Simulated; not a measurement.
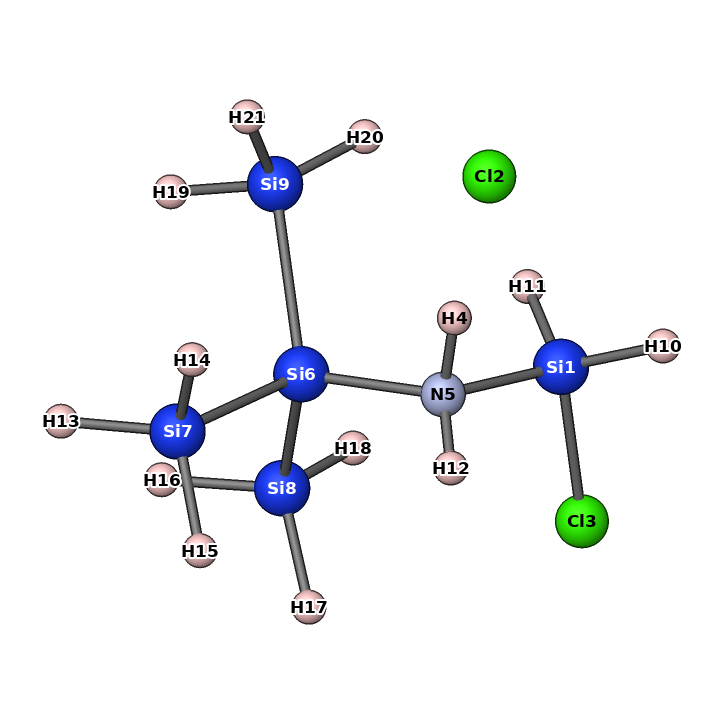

The questions are on Mulliken charges. Geometry: start. Properties computed with RKS PBE0-D4/def2-SVP.

List the Mulliken charges.

```json
{"atom": "Si1", "value (e)": "0.53"}
{"atom": "Cl2", "value (e)": "−0.49"}
{"atom": "Cl3", "value (e)": "−0.27"}
{"atom": "H4", "value (e)": "0.22"}
{"atom": "N5", "value (e)": "−0.46"}
{"atom": "Si6", "value (e)": "−0.12"}
{"atom": "Si7", "value (e)": "0.21"}
{"atom": "Si8", "value (e)": "0.20"}
{"atom": "Si9", "value (e)": "0.24"}
{"atom": "H10", "value (e)": "0.01"}
{"atom": "H11", "value (e)": "0.00"}
{"atom": "H12", "value (e)": "0.20"}
{"atom": "H13", "value (e)": "−0.03"}
{"atom": "H14", "value (e)": "−0.02"}
{"atom": "H15", "value (e)": "−0.04"}
{"atom": "H16", "value (e)": "−0.04"}
{"atom": "H17", "value (e)": "−0.03"}
{"atom": "H18", "value (e)": "−0.02"}
{"atom": "H19", "value (e)": "−0.07"}
{"atom": "H20", "value (e)": "−0.02"}
{"atom": "H21", "value (e)": "−0.01"}
```

Mulliken values depend strongly on the basis set and can even reverse the polarity of a bond.

Time and hardware: the PBE0-D4/def2-SVP run behind this (21 atoms in its input) needed 3.2 min (wall time) on one NVIDIA H100 GPU, with 5 threads of AMD EPYC 7R13. The host and GPU were shared with other jobs. The program was a development build.
